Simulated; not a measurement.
**Run report: BH3ClOF, geometry relaxation**

- system: BH3ClOF
- method: RKS B3LYP/def2-SVP

The input holds or restrains some coordinates. It belongs to a series of runs on one base structure; here: pulled along the bonds that form and break, towards end B. Figures and captions count atoms from 1; the log counts them from 0 in places.

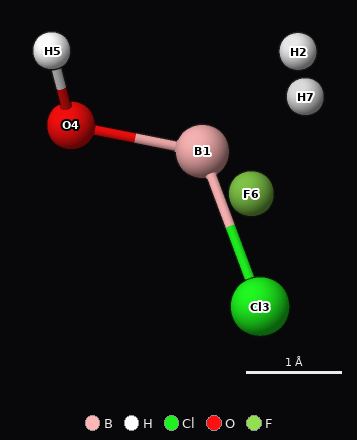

Figure 1. The input geometry (ball-and-stick view, seen at a tilt; atoms are numbered from 1 in the order of the input). Bond lengths as drawn: B–Cl 1.86 Å, B–O 1.41 Å and H–O 1.01 Å.

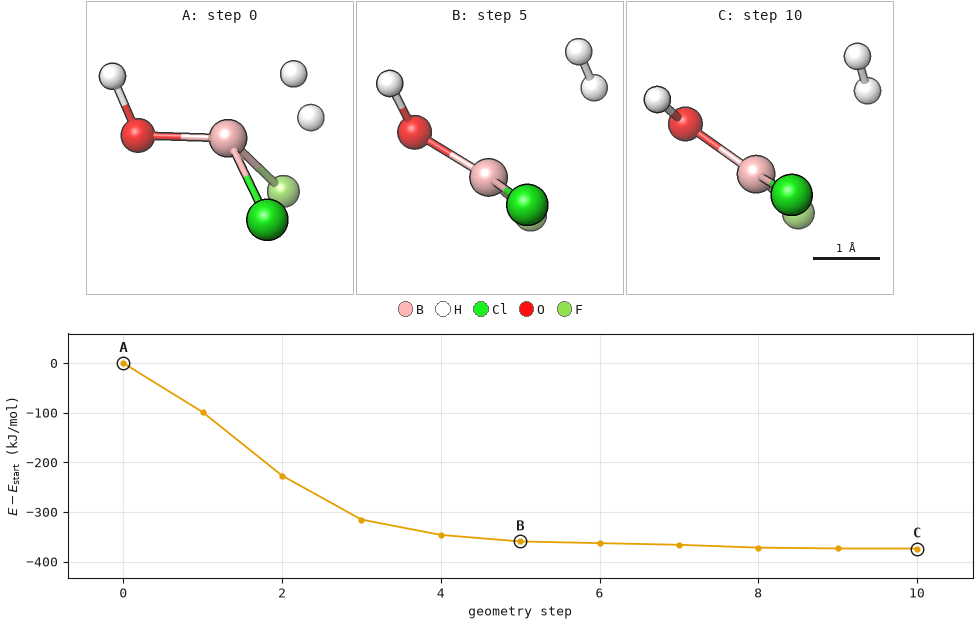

Figure 2. Frames of the restrained relaxation (ball-and-stick view, seen at a tilt) above the curves, on which the letters mark them (the first geometry is step 0 here and step 1 in the log).

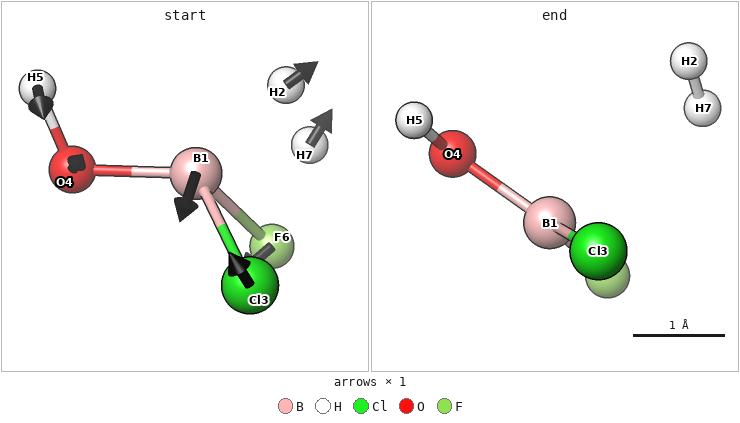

Figure 3. Before (left) and after (right) the restrained relaxation, at one scale (ball-and-stick view, seen at a tilt). The black arrows give the displacements, at true length. The energy falls by 373.6 kJ/mol in 10 geometry steps. The largest force component goes from 3.6 to 1.7 eV/Å. The largest move after the best rigid fit is that of B1, 0.62 Å. By element the largest moves are B 0.62 Å, H 0.51 Å, F 0.51 Å, Cl 0.48 Å, O 0.26 Å. Distances before and after: B1–F6 1.620 → 1.322 Å, H2–H7 0.868 → 0.717 Å, B1–Cl3 1.860 → 1.779 Å, B1–O4 1.410 → 1.342 Å. Among the angles that change: Cl3–B1–F6 88.5° → 118.7°, O4–B1–F6 110.0° → 118.9°, B1–O4–H5 109.5° → 113.8°. (Atoms are counted from 1 in the order of the input.)

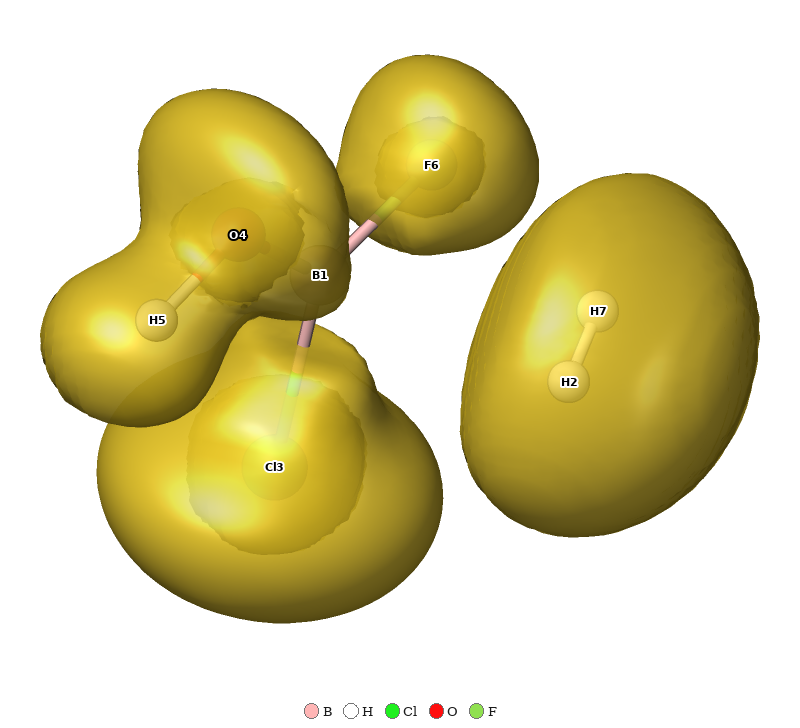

Figure 4. Isosurface of the ELF at 0.75 (yellow), seen from the side. Core shells and regions of very low density are left out. Along the contacts the grid gives the following. B1···H7 (2.30 Å): the ELF is only about 0.10 between them; a non-bonded, intermolecular contact.

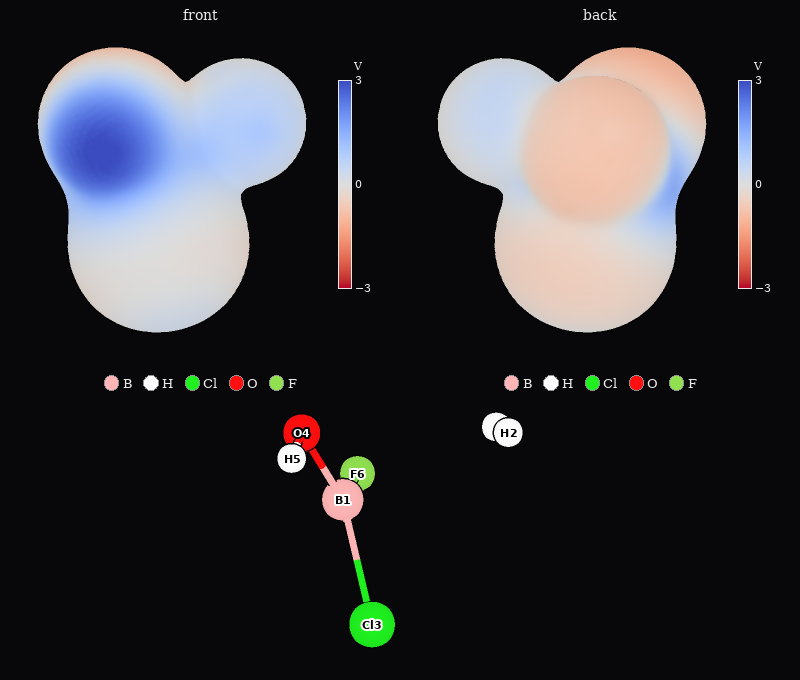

Figure 5. The molecular electrostatic potential painted on the density surface at 0.002 e/bohr³, seen at a tilt and from behind; the colour scale runs from red (negative) to blue (positive). The bare structure is drawn below in the same view.

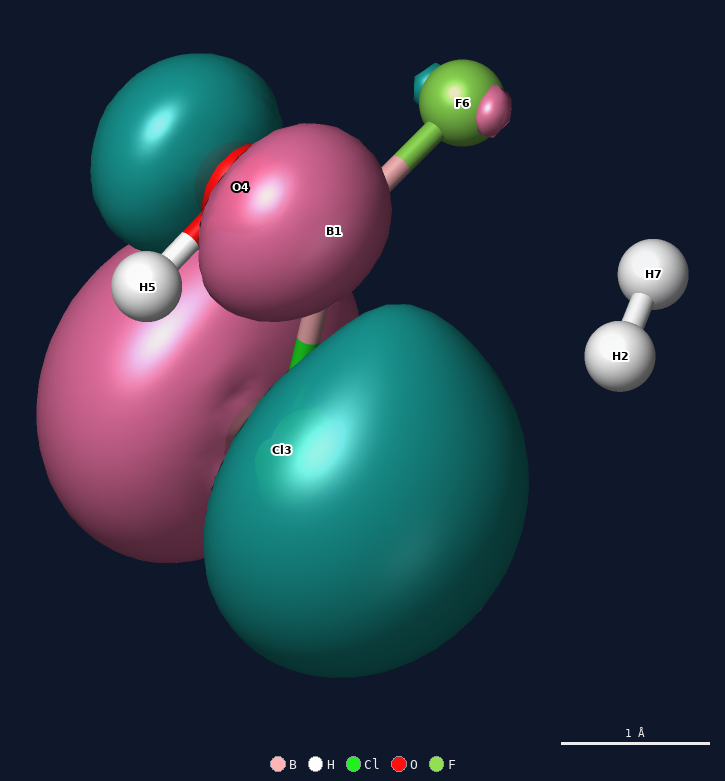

Figure 6. One frontier orbital at ±0.1 Å⁻³ᐟ² (teal and pink are the two phases), seen from the side. The HOMO−1, at −9.12 eV.

The input that produced these results follows, with the program's output.

The input:
```yaml
crystal:
  periodic: [false, false, false]
  atoms:
    - { symbol: B, position_ang: [0.0, 0.0, 0.0] }
    - { symbol: H, position_ang: [0.0, 0.0, 1.54] }
    - { symbol: Cl, position_ang: [1.6108, 0.0, -0.93] }
    - { symbol: O, position_ang: [-1.2211, 0.0, -0.705] }
    - { symbol: H, position_ang: [-1.7308, -0.8467, -0.4965] }
    - { symbol: F, position_ang: [0.3455, 1.498, 0.5108] }
    - { symbol: H, position_ang: [0.195, 0.8453, 1.4996] }
basis:
  gaussian: { orbitals: def2-SVP }
hamiltonian:
  xc: b3lyp
relax:
  f_tol: 0.15
  max_steps: 25
  restrain:
    - { distance: [0, 5], at: 1.32, k: 30.0 }
    - { distance: [6, 1], at: 0.66, k: 30.0 }
    - { distance: [0, 1], at: 2.39, k: 30.0 }
    - { distance: [6, 5], at: 2.12, k: 30.0 }
output:
  orbitals: {}
```

Launch command:
```bash
dft run input.yaml --threads 1 --pin off --max-ram 2048MiB --backend cpu --events-out ev --progress --plain --runs-dir out
```

The program's output:
```
The last accepted step is kept in [file] (removed where the run ends without a failure and the disk answers)
Engine: dft, aarch64-unknown-linux-gnu
Functional definition: B3LYP
  parameter a0 = 0.2
  parameter ax = 0.72
  parameter ac = 0.81
  exchange = (1 - a0 - ax)*slater_x + ax*b88_x + a0*exact_x
  correlation = (1 - ac)*vwn_rpa_c + ac*lyp_c
788 factors; integrals over basis functions are off by at most 3.1e-4 eV
mean field evaluation 1: about -17999.2085 eV, gradient 5.1e1 eV
mean field evaluation 2: about -17986.9863 eV, gradient 9.7e1 eV
mean field evaluation 4: about -18003.6485 eV, gradient 3.3e0 eV
mean field evaluation 8: about -18003.7036 eV, gradient 8.5e-2 eV
mean field -18003.70358726 eV, -661.6239034831 hartree, gradient 3.6e-5 eV, S^2 0.000000; 0 other end points of the search recorded, 0 dependent functions left out
the calculation of the forces begins
reference -18003.70378778 eV, -661.6239108521 hartree; 21, 21 occupied and 54, 54 virtual orbitals, 788 factors
relax step   1: F+E_penalty+E_count = -18003.70358726 eV  Δ(F+E_penalty+E_count) = +0.000e0 eV  max|allowed force component| = 3.554e0 eV/Å  E_restraint = 25.69224642 eV  max|allowed force component, restraints' pulls added| = 2.586e1 eV/Å  Δτ_max = 0.0000 Å  (26 SCF iters, accepted)
  distance B 0 - F 5 = 1.6200 Å
  distance H 6 - H 1 = 0.8684 Å
  distance B 0 - H 1 = 1.5400 Å
  distance H 6 - F 5 = 1.1943 Å
these checks for a lower state are left out or cut short: starts, cluster_reference, orbital_swaps, neighbouring_geometries, increment
788 factors; integrals over basis functions are off by at most 5.9e-4 eV
mean field evaluation 16: about -18003.2239 eV, gradient 1.7e1 eV
mean field -18004.72639672 eV, -661.6614910376 hartree, gradient 2.1e-5 eV, S^2 0.000000; 0 other end points of the search recorded, 0 dependent functions left out
[... from here on the field's lines of each further geometry are left out, up to the last ...]
relax step   2: F+E_penalty+E_count = -18004.72639672 eV  Δ(F+E_penalty+E_count) = -1.023e0 eV  max|allowed force component| = 5.488e0 eV/Å  E_restraint = 10.92865285 eV  max|allowed force component, restraints' pulls added| = 1.913e1 eV/Å  Δτ_max = 0.1965 Å  (35 SCF iters, accepted)
relax step   3: F+E_penalty+E_count = -18006.05217635 eV  Δ(F+E_penalty+E_count) = -1.326e0 eV  max|allowed force component| = 4.084e0 eV/Å  E_restraint = 2.40089429 eV  max|allowed force component, restraints' pulls added| = 9.195e0 eV/Å  Δτ_max = 0.1950 Å  (35 SCF iters, accepted)
relax step   4: F+E_penalty+E_count = -18006.96963824 eV  Δ(F+E_penalty+E_count) = -9.175e-1 eV  max|allowed force component| = 1.999e0 eV/Å  E_restraint = 0.08522822 eV  max|allowed force component, restraints' pulls added| = 2.584e0 eV/Å  Δτ_max = 0.1946 Å  (35 SCF iters, accepted)
relax step   5: F+E_penalty+E_count = -18007.29009440 eV  Δ(F+E_penalty+E_count) = -3.205e-1 eV  max|allowed force component| = 1.243e0 eV/Å  E_restraint = 0.10653331 eV  max|allowed force component, restraints' pulls added| = 2.493e0 eV/Å  Δτ_max = 0.1947 Å  (27 SCF iters, accepted)
relax step   6: F+E_penalty+E_count = -18007.42714283 eV  Δ(F+E_penalty+E_count) = -1.370e-1 eV  max|allowed force component| = 9.703e-1 eV/Å  E_restraint = 0.11499226 eV  max|allowed force component, restraints' pulls added| = 1.494e0 eV/Å  Δτ_max = 0.1002 Å  (27 SCF iters, accepted)
relax step   7: F+E_penalty+E_count = -18007.46168793 eV  Δ(F+E_penalty+E_count) = -3.455e-2 eV  max|allowed force component| = 1.492e0 eV/Å  E_restraint = 0.07165321 eV  max|allowed force component, restraints' pulls added| = 8.561e-1 eV/Å  Δτ_max = 0.0498 Å  (29 SCF iters, accepted)
relax step   8: F+E_penalty+E_count = -18007.49685269 eV  Δ(F+E_penalty+E_count) = -3.516e-2 eV  max|allowed force component| = 2.122e0 eV/Å  E_restraint = 0.03765374 eV  max|allowed force component, restraints' pulls added| = 1.740e0 eV/Å  Δτ_max = 0.1698 Å  (29 SCF iters, accepted)
relax step   9: F+E_penalty+E_count = -18007.55566368 eV  Δ(F+E_penalty+E_count) = -5.881e-2 eV  max|allowed force component| = 2.006e0 eV/Å  E_restraint = 0.04207682 eV  max|allowed force component, restraints' pulls added| = 5.029e-1 eV/Å  Δτ_max = 0.1366 Å  (29 SCF iters, accepted)
relax step  10: F+E_penalty+E_count = -18007.57333319 eV  Δ(F+E_penalty+E_count) = -1.767e-2 eV  max|allowed force component| = 1.733e0 eV/Å  E_restraint = 0.05063743 eV  max|allowed force component, restraints' pulls added| = 1.754e-1 eV/Å  Δτ_max = 0.0876 Å  (29 SCF iters, accepted)
the calculation of the forces begins
reference -18007.57535467 eV, -661.7661883113 hartree; 21, 21 occupied and 54, 54 virtual orbitals, 788 factors
relax step  11: F+E_penalty+E_count = -18007.57516291 eV  Δ(F+E_penalty+E_count) = -1.830e-3 eV  max|allowed force component| = 1.742e0 eV/Å  E_restraint = 0.05053993 eV  max|allowed force component, restraints' pulls added| = 2.158e-2 eV/Å  Δτ_max = 0.0126 Å  (30 SCF iters, accepted)
  distance B 0 - F 5 = 1.3219 Å
  distance H 6 - H 1 = 0.7166 Å
  distance B 0 - H 1 = 2.3984 Å
  distance H 6 - F 5 = 2.1298 Å
788 factors; integrals over basis functions are off by at most 4.4e-4 eV
mean field evaluation 96: about -18007.5359 eV, gradient 7.5e-2 eV
mean field -18007.57516291 eV, -661.7661812642 hartree, gradient 8.9e-6 eV, S^2 0.000000; 1 other end points of the search recorded, 0 dependent functions left out
the calculation of the forces begins
reference -18007.57535467 eV, -661.7661883113 hartree; 21, 21 occupied and 54, 54 virtual orbitals, 788 factors
Total energy: -18007.57535467 eV, -661.7661883113 hartree
Atom 0 at    -0.029648     0.494916    -0.363197 Å, force    -0.020227     0.025034    -0.253947 eV/Å
Atom 1 at     0.109329    -0.071809     1.963117 Å, force    -0.173959    -1.742171     0.345413 eV/Å
Atom 2 at     1.389150    -0.442921    -0.883703 Å, force    -0.005403     0.002860    -0.000596 eV/Å
Atom 3 at    -1.281641     0.023493    -0.473546 Å, force     0.005975    -0.021577    -0.012427 eV/Å
Atom 4 at    -1.330749    -0.869362    -0.836605 Å, force    -0.014120     0.000215    -0.003421 eV/Å
Atom 5 at     0.153483     1.723168     0.089944 Å, force     0.010722     0.203178    -0.240905 eV/Å
Atom 6 at     0.189476     0.639115     1.922890 Å, force     0.197012     1.532460     0.165883 eV/Å
Dipole moment:    -0.149230    -0.366257    -0.096614 e Å
```

Trajectory as extended XYZ (Å, eV, eV/Å), 11 frames, from step=1 to step=11:
```
7
Properties=species:S:1:pos:R:3:forces:R:3 step=1 energy=-18003.70359
B     0.0000    0.0000    0.0000    0.6053   3.5543  -1.1624
H     0.0000    0.0000    1.5400   -0.6726  -3.5356   0.0382
Cl    1.6108    0.0000   -0.9300   -0.6521  -1.9299   0.2789
O    -1.2211    0.0000   -0.7050    0.7875  -2.5346   2.2890
H    -1.7308   -0.8467   -0.4965    0.7054   1.5787  -0.5781
F     0.3455    1.4980    0.5108   -0.9878   1.9335  -0.0262
H     0.1950    0.8453    1.4996    0.2142   0.9335  -0.8395
7
Properties=species:S:1:pos:R:3:forces:R:3 step=2 energy=-18004.72640
B     0.0220    0.1099   -0.1389    0.8871   5.4882  -1.5474
H    -0.0007   -0.0161    1.7358   -0.2233  -1.2267   0.7373
Cl    1.6285   -0.0289   -0.9503   -0.3343  -2.1281   0.0292
O    -1.2327   -0.0093   -0.7103    0.9769  -1.7520   1.9952
H    -1.7202   -0.8416   -0.4941    0.4435   0.8009  -0.4820
F     0.3314    1.5399    0.3652   -1.6203  -0.6168  -1.0261
H     0.1711    0.7428    1.6115   -0.1297  -0.5655   0.2938
7
Properties=species:S:1:pos:R:3:forces:R:3 step=3 energy=-18006.05218
B     0.0457    0.2525   -0.2697    0.0851   4.0842  -1.3212
H    -0.0035   -0.0294    1.8697   -0.6902  -3.0643   1.0107
Cl    1.6344   -0.0640   -0.9554    0.4290  -2.1894  -0.4577
O    -1.2293   -0.0204   -0.6944    0.9714  -0.5866   1.2783
H    -1.7102   -0.8405   -0.4946    0.4727   0.2066  -0.2501
F     0.3080    1.5595    0.2063   -1.8203  -0.7420  -0.2655
H     0.1542    0.6390    1.7572    0.5523   2.2915   0.0056
7
Properties=species:S:1:pos:R:3:forces:R:3 step=4 energy=-18006.96964
B     0.0555    0.3997   -0.3967   -0.5345  -0.1524  -1.2262
H    -0.0139   -0.0864    1.9404   -0.4806  -1.9991   0.4085
Cl    1.6475   -0.1534   -0.9656   -0.1726  -1.2077  -0.2117
O    -1.2202   -0.0148   -0.6688    0.9399   0.3556   0.5776
H    -1.6710   -0.8468   -0.4938    0.5656  -0.1202  -0.1781
F     0.2410    1.5957    0.0964   -0.7604   1.4539   0.4681
H     0.1605    0.6026    1.9070    0.4426   1.6699   0.1617
7
Properties=species:S:1:pos:R:3:forces:R:3 step=5 energy=-18007.29009
B     0.0214    0.5159   -0.4900    0.6896   0.2711   1.1299
H    -0.0185   -0.1197    1.8454   -0.3168  -1.2431   0.1980
Cl    1.5666   -0.3139   -0.8908   -0.6291   0.0665  -0.1634
O    -1.2156    0.0203   -0.6061   -0.4329  -0.0539   0.1302
H    -1.5251   -0.8953   -0.4886    0.7380   0.5088  -0.4127
F     0.1882    1.7146    0.1198   -0.3438  -0.5100  -1.2158
H     0.1824    0.5747    1.9292    0.2951   0.9605   0.3339
7
Properties=species:S:1:pos:R:3:forces:R:3 step=6 energy=-18007.42714
B     0.0386    0.4942   -0.3937    0.2692   0.3598  -0.4520
H    -0.0053   -0.1236    1.9299   -0.1908  -0.9703   0.2573
Cl    1.5182   -0.3292   -0.9534   -0.1542  -0.0892   0.1899
O    -1.1993    0.0285   -0.5838   -0.8048  -0.4964   0.4877
H    -1.4986   -0.9031   -0.5703    0.7966   0.7675  -0.2771
F     0.1882    1.7375    0.0798   -0.1125  -0.3404  -0.4015
H     0.1576    0.5922    1.9105    0.1966   0.7689   0.1956
7
Properties=species:S:1:pos:R:3:forces:R:3 step=7 energy=-18007.46169
B     0.0296    0.5071   -0.3918    0.1346   0.0660  -0.3731
H     0.0144   -0.1167    1.9323   -0.2767  -1.4921   0.3148
Cl    1.4906   -0.3538   -0.9299   -0.0432  -0.0555   0.1149
O    -1.2099    0.0348   -0.5579   -0.7482  -0.4084   0.3780
H    -1.4660   -0.9067   -0.6078    0.7060   0.7237  -0.2168
F     0.1821    1.7427    0.0839   -0.0612  -0.1283  -0.3885
H     0.1587    0.5892    1.8900    0.2887   1.2946   0.1707
7
Properties=species:S:1:pos:R:3:forces:R:3 step=8 energy=-18007.49685
B     0.0051    0.5133   -0.3793   -0.1434  -0.3612  -0.3339
H     0.0578   -0.0760    1.9490   -0.3355  -2.1219   0.3450
Cl    1.4157   -0.4143   -0.9202    0.1621  -0.0078   0.0063
O    -1.2423    0.0403   -0.4972   -0.7005  -1.5290  -0.2524
H    -1.3843   -0.9169   -0.7563    0.5540   1.7401   0.3268
F     0.1707    1.7287    0.1044    0.1079   0.3795  -0.2663
H     0.1768    0.6215    1.9185    0.3554   1.9003   0.1744
7
Properties=species:S:1:pos:R:3:forces:R:3 step=9 energy=-18007.55566
B    -0.0397    0.5021   -0.3699   -0.1311  -0.0634  -0.1213
H     0.1741   -0.0908    1.9447   -0.0469  -2.0064   0.3863
Cl    1.4043   -0.4414   -0.7867   -0.0173  -0.0718  -0.1102
O    -1.2959    0.0458   -0.5077    0.0151  -0.4637  -0.1935
H    -1.3646   -0.8693   -0.8313    0.0702   0.4004   0.1094
F     0.1259    1.7326    0.0766    0.0512   0.3825  -0.2197
H     0.1953    0.6177    1.8932    0.0588   1.8223   0.1489
7
Properties=species:S:1:pos:R:3:forces:R:3 step=10 energy=-18007.57333
B    -0.0385    0.5023   -0.3588    0.1174  -0.1582  -0.3573
H     0.1104   -0.0737    1.9644   -0.1963  -1.7328   0.3532
Cl    1.3869   -0.4451   -0.8725   -0.1072   0.0725   0.0381
O    -1.2874    0.0228   -0.4836    0.0504   0.0508   0.0366
H    -1.3284   -0.8752   -0.8381    0.0115   0.0685   0.0124
F     0.1562    1.7298    0.0903   -0.0910   0.1713  -0.2399
H     0.2002    0.6357    1.9172    0.2151   1.5279   0.1569
7
Properties=species:S:1:pos:R:3:forces:R:3 step=11 energy=-18007.57516
B    -0.0296    0.4949   -0.3632   -0.0202   0.0250  -0.2539
H     0.1093   -0.0718    1.9631   -0.1740  -1.7422   0.3454
Cl    1.3892   -0.4429   -0.8837   -0.0054   0.0029  -0.0006
O    -1.2816    0.0235   -0.4735    0.0060  -0.0216  -0.0124
H    -1.3307   -0.8694   -0.8366   -0.0141   0.0002  -0.0034
F     0.1535    1.7232    0.0899    0.0107   0.2032  -0.2409
H     0.1895    0.6391    1.9229    0.1970   1.5325   0.1659
```

Key numbers:

```csv
quantity,value
outcome,converged under the restraints of the input
total energy,−18007.5754 eV
mean-field energy,−18007.5754 eV
"largest force (length of the vector) at the end, held atoms and coordinates included",1.785 eV/Å
hardware,"1 thread of Arm Neoverse V2, 24 GiB of memory available, shared host"
wall time,30 s
peak memory,0.16 GiB
```
